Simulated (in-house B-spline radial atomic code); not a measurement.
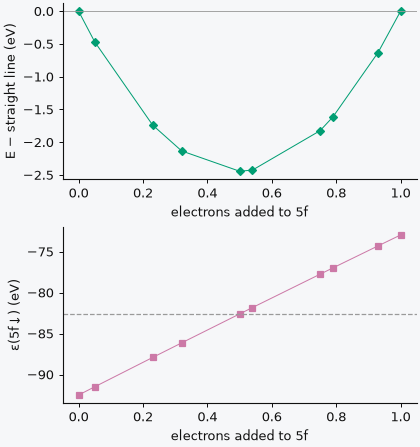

All numbers are computed, not measured: scalar-relativistic (spin-free one-electron X2C) PBE, spin-polarised, spherical fractional occupations, Fermi nucleus, basis-set limit (an in-house B-spline radial code). The occupation of the 5f shell is varied from Lr⁶⁺ ([Rn] 5f11 (high spin)) to Lr⁵⁺ ([Rn] 5f12 (high spin)), with spherical fractional occupations. The plot shows the total energy less the straight line between the end points, and the eigenvalue of 5f↓ (the dashed line is minus the energy to take the whole electron out).

Question: What does the shape say about the method?

Answer: The curve is convex (below the straight line), with the largest deviation among the points computed, −2.44 eV, at 0.5. The end points differ by 82.6 eV, the energy to take the electron out. The eigenvalue, which is the slope of the energy (Janak's theorem), moves from −92.5 eV at 0 to −73.0 eV at 1; for a straight line it would stay constant, and a parabola would sag by an eighth of this change, scaled to a whole electron, 2.44 eV. Convexity is the mark of the delocalisation error, which puts fractional charges too low; for p, d and f shells the spherical spreading of the fraction adds to it.

Time and hardware: 10 timed runs behind this needed 0.2 to 0.39 s of wall time each (median 0.2 s), on one thread (processor not recorded).
